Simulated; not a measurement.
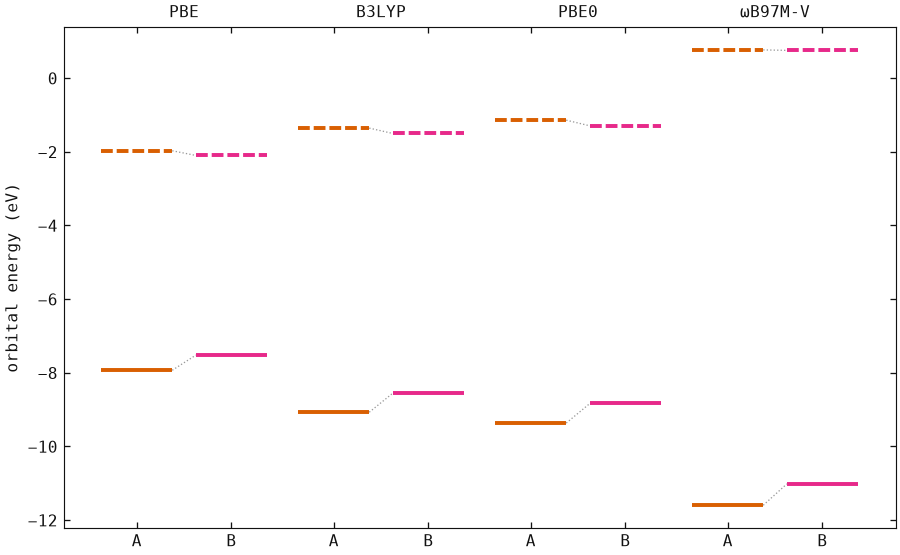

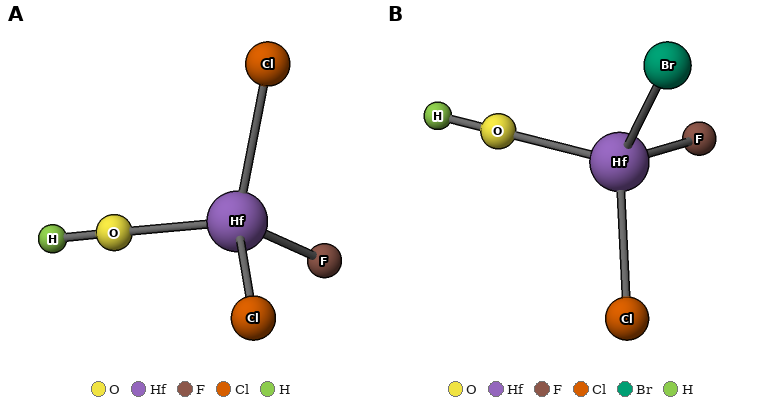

One change: A, HfHOCl₂F (SMILES [OH][Hf]([F])([Cl])[Cl]), becomes B, HfHOBrClF (SMILES [OH][Hf@]([F])([Cl])[Br]). Cl on Hf is replaced by Br. HOMO (solid) and LUMO (dashed) computed in def2-TZVPP at PBE0-D4/def2-TZVP geometries, both minima by their frequencies, gas phase. Empty levels above zero depend strongly on the basis.

> What does the change do to HOMO and LUMO?

PBE: the HOMO rises by 0.41 eV, the LUMO falls by 0.13 eV, and the separation goes from 5.96 to 5.42 eV. B3LYP: the HOMO rises by 0.52 eV, the LUMO falls by 0.15 eV, and the separation goes from 7.71 to 7.05 eV. PBE0: the HOMO rises by 0.53 eV, the LUMO falls by 0.15 eV, and the separation goes from 8.22 to 7.54 eV. ωB97M-V: the HOMO rises by 0.58 eV, the LUMO hardly moves, and the separation goes from 12.36 to 11.77 eV.

> Do the functionals agree on the effect?

They agree on the direction for both levels; the HOMO shift lies between 0.41 and 0.58 eV and the LUMO shift between −0.15 and −0.01 eV, while the separations themselves differ by up to 6.4 eV between functionals.

Known limits of this run: core potentials past krypton; spin-orbit coupling is left out, and with Hf it can shift these values.
